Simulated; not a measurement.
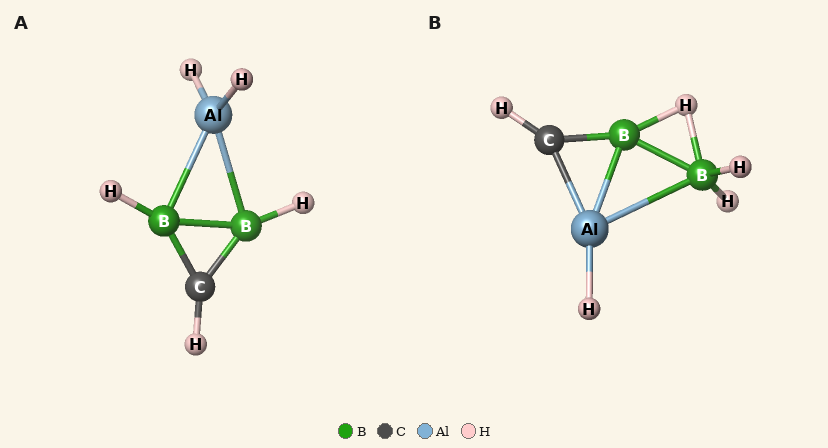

2 stationary structures of one formula. Geometries: PBE0-D4/def2-TZVP. Electronic energies: RHF-CCSD(T) (frozen core)/def2-TZVPP, without zero-point energy. No frequency run is at hand to confirm each as a minimum. Each is one conformer, not always the lowest.

Question: Which structure is the most stable?

Answer: A is lowest; B lies 69.3 kJ/mol above it.

Give E(B) − E(A) in kJ/mol at these levels too: PBE0-D4/def2-TZVP; r2SCAN-D4/def2-TZVPP; PBE0-D4/def2-TZVPP; ωB97M-V/def2-TZVPP; B3LYP-D4/def2-TZVPP; PBE-D4/def2-TZVPP; RHF-CCSD(T) (frozen core)/def2-TZVPP.

| level | E(B) − E(A) (kJ/mol) |
| --- | --- |
| PBE0-D4/def2-TZVP | +68.5 |
| r2SCAN-D4/def2-TZVPP | +66.6 |
| PBE0-D4/def2-TZVPP | +68.1 |
| ωB97M-V/def2-TZVPP | +75.3 |
| B3LYP-D4/def2-TZVPP | +75.1 |
| PBE-D4/def2-TZVPP | +60.7 |
| RHF-CCSD(T) (frozen core)/def2-TZVPP | +69.3 |

Timing: 14 timed runs behind this (inputs of 9 atoms) needed 3 to 66 s of wall time each (median 6.5 s), on 2 threads of Arm Neoverse V1. The hosts were shared with other jobs. The program was a development build.
